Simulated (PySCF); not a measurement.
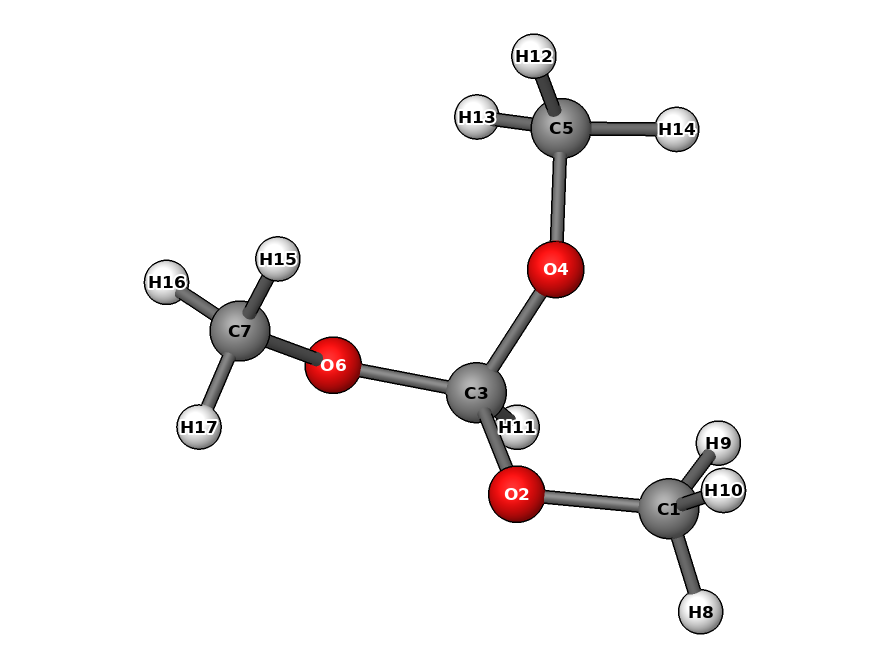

The questions are on isotropic NMR shieldings of the O atoms. Geometry: a frame of a GFN2-xTB molecular-dynamics simulation, not a minimum. Method: GIAO PBE0/pcSseg-1 NMR shielding, non-relativistic, gas phase (PySCF 2.14.0).

Give the isotropic NMR shieldings of the O atoms atom by atom.

| atom | σ (ppm) |
| --- | --- |
| O2 | 271.0 |
| O4 | 268.1 |
| O6 | 256.6 |

Cost: the PBE0/pcSseg-1 NMR shielding run behind this (17 atoms in its input) needed 54 s of wall time on one thread (processor not recorded).
